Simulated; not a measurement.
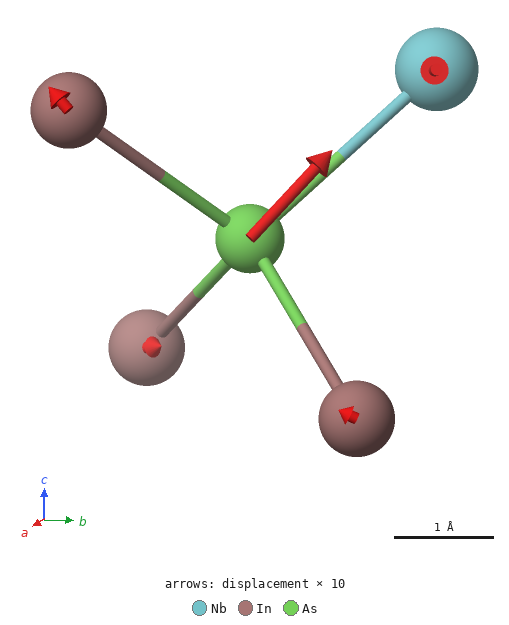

This is a relaxation of a defect cell of composition Nb₂In₃₀As₃₂. The starting structure is drawn; red arrows show the displacements, magnified 10 times.

Style: ball-and-stick. Shown: the atoms within 4.2 Å of the atom that moves most (axes of the cell of the calculation), slightly off an axis.

All numbers below come from DFT, PBEsol, PAW, plane waves. (plane-wave cutoff 420 eV; k-point mesh 1 × 1 × 1; mesh shifted by (0.25, 0.25, 0.25); collinear spin; atoms relaxed in a fixed cell; force threshold 0.03 eV/Å; at most 80 steps)

### Atoms of which element are displaced furthest, and by how much?

Arsenic: up to 0.12 Å, against 0.06 Å for indium.

### What happened in the run?

The largest move is that of an As atom, 0.12 Å along [−2 2 3]. Largest moves by element: As 0.12 Å, In 0.06 Å, Nb 0.05 Å. The lattice vectors keep their values. Near-neighbour distances that change, for instance: As–Nb 2.645 → 2.531 Å, As–In 2.607 → 2.657 Å, As–In 2.624 → 2.661 Å. Bond angles that change, for instance: Nb–As–In 108.4° → 111.6°, In–As–In 110.7° → 107.5°, In–As–In 110.1° → 107.5°. The energy falls by 0.579 eV per cell of the calculation in 4 geometry steps. The largest force component goes from 0.7 to 0.004 eV/Å. Cost: 12 s on 1 × NVIDIA GB200 with 8 threads of Arm Neoverse-V2, peak memory 2.8 GiB.
